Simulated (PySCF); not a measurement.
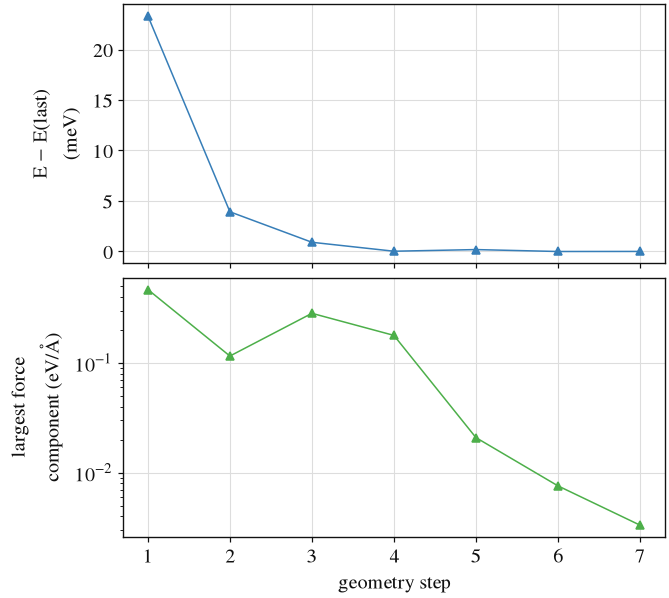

History of a geometry optimisation. The start has point group Cs, and the end C2v.

AuF5 molecule, multiplicity 5; PySCF, UKS-based PBE, Au def2-SVP with ECP60, F def2-SVP; non-relativistic Hamiltonian with scalar-relativistic core potentials; density fitting.

### How did it end, and what did it gain?

The optimisation met its thresholds at geometry 7, counting the start as the first. The energy fell by about 23 meV from the first step to the last. The largest force component goes from about 0.47 eV/Å at the start to 3 × 10⁻³ eV/Å at the end.

### By which step was nine tenths of the energy gained?

By step 3 of 7.

Run time: the PySCF run behind this (6 atoms in its input) took 26 s of wall time on 4 threads (processor not recorded).
